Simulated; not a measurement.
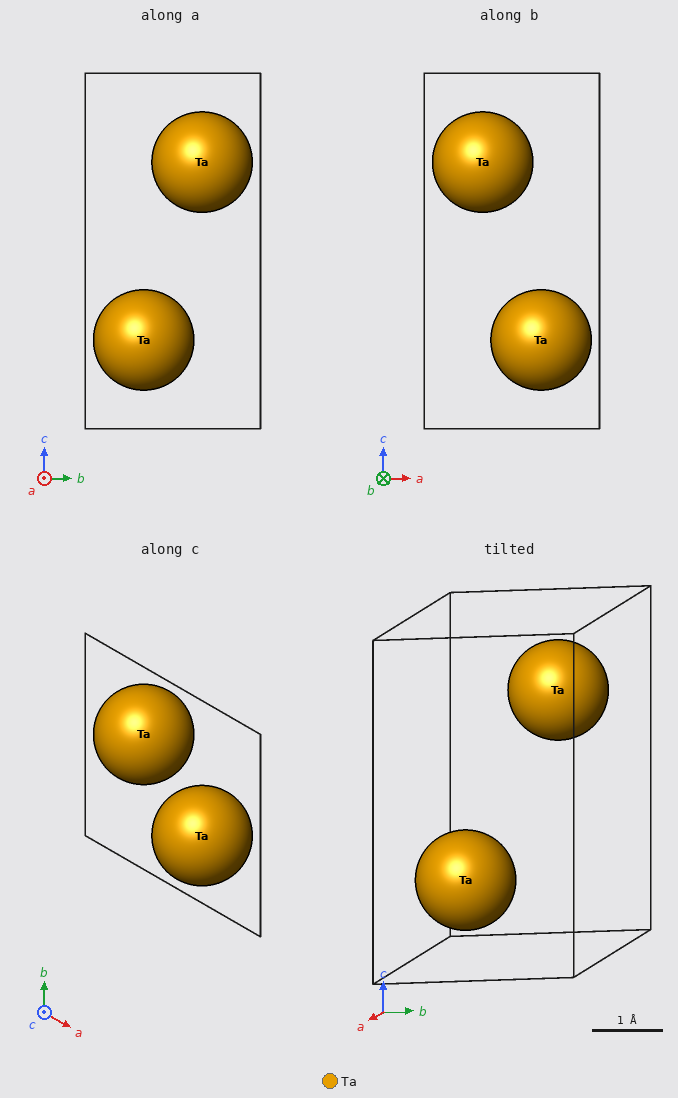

Spheres-only representation of a periodic structure, projected along the a axis, along the b axis, along the c axis and slightly off an axis. The conventional unit cell is outlined; an atom on or near a face, edge or corner is repeated at each equivalent position.

Lattice parameters: a = 2.905 Å, b = 2.905 Å, c = 5.105 Å, α = 90.00°, β = 90.00°, γ = 120.00°.

**Put the structure into a table of Wyckoff sites.**

Space group P6_3/mmc (No. 194).
```
atom  site       x       y       z
  Ta    2d  0.3333  0.6667  0.7500
```

The initial geometry was a structure type filled with this element by a generator (whether the element takes this form wasn't checked). The cell was then strained or its atoms displaced on purpose. It was relaxed at fixed volume with the program, DFT PBE, spin-orbit coupling, plane waves, PAW.

The PBE fixed-volume relaxation with spin-orbit coupling behind this (2 atoms in its input) took 18 s on 4 threads (processor not recorded). The program was a development build.
